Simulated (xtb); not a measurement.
# C2H6O2Si (SMILES C=CO[SiH2]O) at GFN2-xTB

We compute a structure relaxation of C2H6O2Si. 

Program for the calculation: xtb 6.7.1 later snapshot.

### Step 1. Starting point

C2H6O2Si has 11 atoms, charge 0, and is taken as a singlet. SMILES: `C=CO[SiH2]O`. All atoms were displaced at random from a relaxed shape. The run starts from this shape.

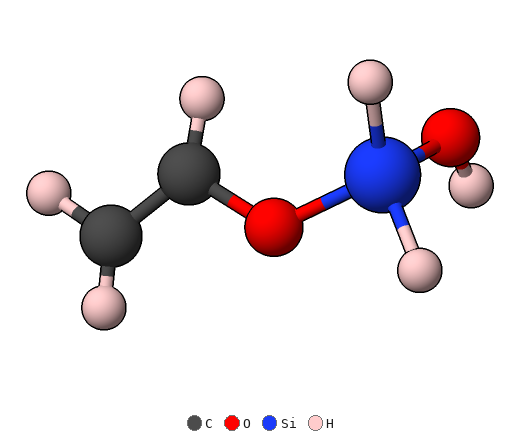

The structure, seen from a chosen angle (carbon dark grey, oxygen red, silicon blue, hydrogen pink).

### Step 2. A structure relaxation at GFN2-xTB

detailed.inp

```
$opt
   engine=rf
$end
```

start.xyz

```xyz
11

C     -0.25828     2.23607     0.56538
C      0.04362     1.17925    -0.19276
O      0.15664    -0.02076     0.58708
Si     0.53326    -1.51205    -0.00948
O     -0.63402    -2.16350    -0.90100
H     -0.50368     3.14894    -0.11168
H     -0.50204     2.32559     1.47690
H      0.15145     1.03952    -1.19845
H      0.66428    -2.10686     1.35626
H      1.74528    -1.51518    -0.89871
H     -1.53487    -2.29750    -0.52758
```

The run is started by

```
$ xtb --opt tight --input detailed.inp --gfn 2 -- start.xyz | tee run.log
```

Output:

```text
* xtb version 6.7.1
[...]
          :  # basis functions                  32          :
[...]
          :  # electrons                        30          :
[...]
          :  Hamiltonian                  GFN2-xTB          :
[...]
          :  net charge                          0          :
          :  unpaired electrons                  0          :
[...]
   *** convergence criteria satisfied after 12 iterations ***
[...]
   *** GEOMETRY OPTIMIZATION CONVERGED AFTER 12 ITERATIONS ***
[...]
   *** convergence criteria satisfied after 3 iterations ***
[...]
         ::                     SUMMARY                     ::
         :::::::::::::::::::::::::::::::::::::::::::::::::::::
         :: total energy             -17.272046504974 Eh    ::
         :: gradient norm              0.000369258745 Eh/a0 ::
         :: HOMO-LUMO gap              5.089212667449 eV    ::
         ::.................................................::
         :: SCC energy               -17.455687003574 Eh    ::
         :: -> isotropic ES            0.055400999108 Eh    ::
         :: -> anisotropic ES          0.003582819192 Eh    ::
         :: -> anisotropic XC          0.002880174176 Eh    ::
         :: -> dispersion             -0.005775581459 Eh    ::
         :: repulsion energy           0.183640498600 Eh    ::
         :: add. restraining           0.000000000000 Eh    ::
         :: total charge               0.000000000000 e     ::
         :::::::::::::::::::::::::::::::::::::::::::::::::::::
[...]
        15        2.0000           -0.3893194             -10.5939 (HOMO)
        16                         -0.2022943              -5.5047 (LUMO)
[...]
     #   Z          covCN         q      C6AA      α(0)
     1   6          2.835    -0.127    31.237     9.159
     2   6          2.815     0.108    25.611     8.292
     3   8          1.625    -0.344    19.816     6.009
     4  14          3.439     0.561   102.142    19.732
     5   8          1.576    -0.473    22.363     6.381
     6   1          0.926     0.046     2.376     2.411
     7   1          0.926     0.055     2.254     2.348
     8   1          0.925     0.017     2.774     2.605
     9   1          0.921    -0.080     4.903     3.463
    10   1          0.921    -0.067     4.543     3.333
    11   1          0.809     0.305     0.705     1.319
[...]
     #   Z sym  total        # sym  WBO       # sym  WBO       # sym  WBO
 ---------------------------------------------------------------------------
     1   6      3.983 --     2      1.890     6      0.977     7      0.974
     2   6      3.933 --     1      1.890     3      1.071     8      0.965
     3   8      2.351 --     2      1.071     4      1.056
     4  14      4.062 --     5      1.182     3      1.056    10      0.885
                             9      0.880
     5   8      2.181 --     4      1.182    11      0.884
     6   1      0.997 --     1      0.977
     7   1      0.997 --     1      0.974
     8   1      1.000 --     2      0.965
     9   1      0.993 --     4      0.880
    10   1      0.995 --     4      0.885
    11   1      0.907 --     5      0.884
 ---------------------------------------------------------------------------
[...]
molecular dipole:
                 x           y           z       tot (Debye)
 q only:       -0.192      -0.189       0.023
   full:       -0.404      -0.049      -0.026       1.036
molecular quadrupole (traceless):
[...]
          | TOTAL ENERGY              -17.272046504974 Eh   |
          | GRADIENT NORM               0.000369258745 Eh/α |
          | HOMO-LUMO GAP               5.089212667449 eV   |
           -------------------------------------------------
[...]
```

Standard error:

```text
normal termination of xtb
```

It also wrote xtbopt.xyz:

```text
11
 energy: -17.272046504974 gnorm: 0.000369258745 xtb: 6.7.1
C           -0.34121550130592        2.27167353873535        0.46626718790083
C            0.02141476281419        1.15451249350529       -0.14037070743975
O            0.19879416321650       -0.00338934406892        0.52463625555342
Si           0.54915084382816       -1.52001055528622        0.03788538498413
O           -0.61886016042734       -2.20531910646076       -0.85884663493562
H           -0.47415730709370        3.18170960154488       -0.08719993608149
H           -0.51097932553319        2.29946100198049        1.52755241948295
H            0.19360816182916        1.11608220292966       -1.21056155081229
H            0.70729777796674       -2.12588674153674        1.34825507665070
H            1.66008043046851       -1.58125404024340       -0.89742724669689
H           -1.52349384576313       -2.27405905109964       -0.56423024860600
```

Run time: 0.058 s. Hardware: 1 thread of Arm Neoverse V2, shared host.

Steps, from the record of the run:

```csv
step,energy from the first frame kept (eV)
0,0.0000
1,-0.7468
2,-0.9100
3,-0.9353
4,-0.9440
5,-0.9461
6,-0.9471
7,-0.9477
8,-0.9479
9,-0.9480
10,-0.9481
11,-0.9481
```

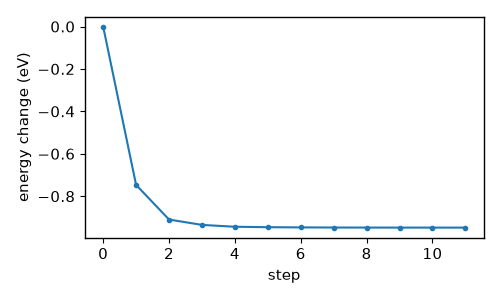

Energy along the run.

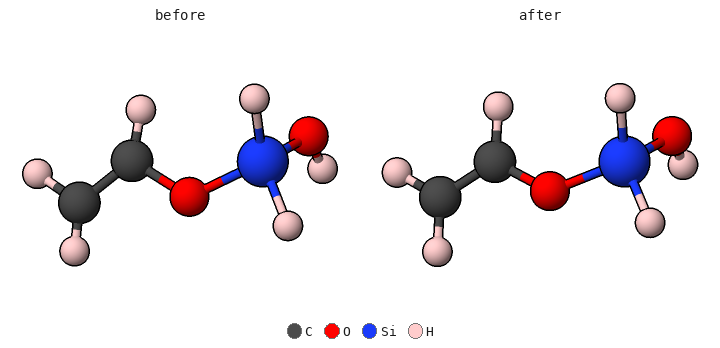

Before and after, at one scale.

After the run. Bond lengths: C1–C2 1.322 Å, C2–O3 1.347 Å, O3–Si4 1.631 Å, Si4–O5 1.624 Å, C1–H6 1.073 Å, C1–H7 1.075 Å, C2–H8 1.085 Å, Si4–H9 1.452 Å, Si4–H10 1.454 Å, O5–H11 0.954 Å. Some angles: C1–C2–O3 122.4°, C2–O3–Si4 132.9°, O3–Si4–O5 113.7°, C1–C2–H8 121.8°, O3–C2–H8 115.8°, C2–C1–H6 120.9°, C2–C1–H7 121.2°, O3–Si4–H9 98.2°, O3–Si4–H10 113.3°, O5–Si4–H9 113.6°.

### Step 3. Summary of results

Level: GFN2-xTB.

| quantity | value |
| --- | --- |
| total energy at the end | -17.27205 Eh |
| dipole moment | 1.04 D |
| HOMO energy | -10.59 eV |
| LUMO energy | -5.50 eV |
| HOMO–LUMO gap | 5.09 eV |
| dispersion energy | -15.16 kJ/mol |
| mean polarisability (D4 model) | 65.1 bohr³ |

**Reading.** At the final geometry: Bond lengths: C1–C2 1.322 Å, C2–O3 1.347 Å, O3–Si4 1.631 Å, Si4–O5 1.624 Å, C1–H6 1.073 Å, C1–H7 1.075 Å, C2–H8 1.085 Å, Si4–H9 1.452 Å, Si4–H10 1.454 Å, O5–H11 0.954 Å. Some angles: C1–C2–O3 122.4°, C2–O3–Si4 132.9°, O3–Si4–O5 113.7°, C1–C2–H8 121.8°, O3–C2–H8 115.8°, C2–C1–H6 120.9°, C2–C1–H7 121.2°, O3–Si4–H9 98.2°, O3–Si4–H10 113.3°, O5–Si4–H9 113.6°. The optimisation took 12 steps and changed the energy by -0.948 eV. Mulliken charges run from -0.47 on O5 to +0.56 on Si4.
